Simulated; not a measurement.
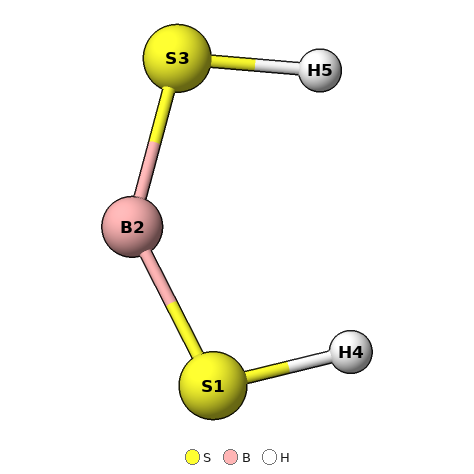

The species is neutral and a spin doublet. Harmonic vibrations computed with UKS PBE0-D4/def2-TZVP at a stationary point of the same level.

Is this a minimum or a saddle point?

Answer. A minimum: no imaginary frequency, and the lowest mode lies at 206 cm⁻¹.

How many vibrational modes are there, and where do they lie?

Answer. 9 modes: 206, 356, 383, 548, 764, 914, 1078, 2567, 2568 cm⁻¹.

Cost: the PBE0-D4/def2-TZVP vibrational analysis behind this (5 atoms in its input) took 23 s (wall time) on 2 threads of AMD EPYC 7R13. The host was shared, and the program was a development build.
